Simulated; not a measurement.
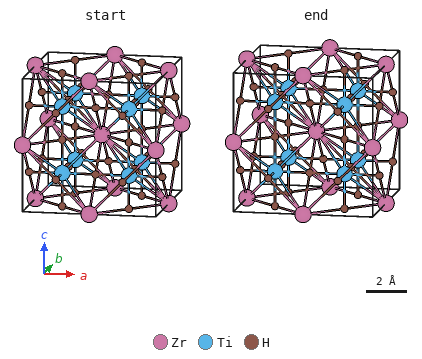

The structure of crystalline ZrTi₂H₆ (a generated structure, set up in Fm-3m) (coarse preliminary run) before (left) and after (right) a relaxation, at one scale.

Style: ball-and-stick. Shown: the conventional cell (4 times the calculation's cell), slightly off an axis. Lengths and directions refer to the drawn axes.

Computed with DFT PBE, scalar-relativistic, plane waves, PAW. Set-up: plane-wave cutoff 420 eV; k-point mesh 4 × 4 × 4; occupations gaussian; smearing width 0.1 eV; no spin polarisation; cell and atoms relaxed; force threshold 0.04 eV/Å; at most 70 steps.

Describe what moved and what it gained.

Answer. Over 2 accepted moves (3 points after the start) the energy falls by 49.3 meV per atom. All forces vanish by symmetry, so only the cell relaxes. The pressure goes from 14.67 to −0.13 GPa. The SCF was repeated once at an unchanged geometry on a basis and grid sized afresh for the cell, which shifted the energy by 1.7 meV per atom at most. No atom moves by more than 0.005 Å relative to the cell. The volume changes by +13.5 %, with a = b = c 6.841 → 7.137 Å (+4.3 %). Near-neighbour distances that change, for instance: Ti–Zr 2.962 → 3.090 Å, H–Zr 2.419 → 2.523 Å, H–Ti 1.710 → 1.784 Å. The space group stays Fm-3m (No. 225). The run took 2.6 s on 1 thread of AMD EPYC 9R45 96-Core Processor (Zen 5) (shared host), peak memory 0.43 GiB.
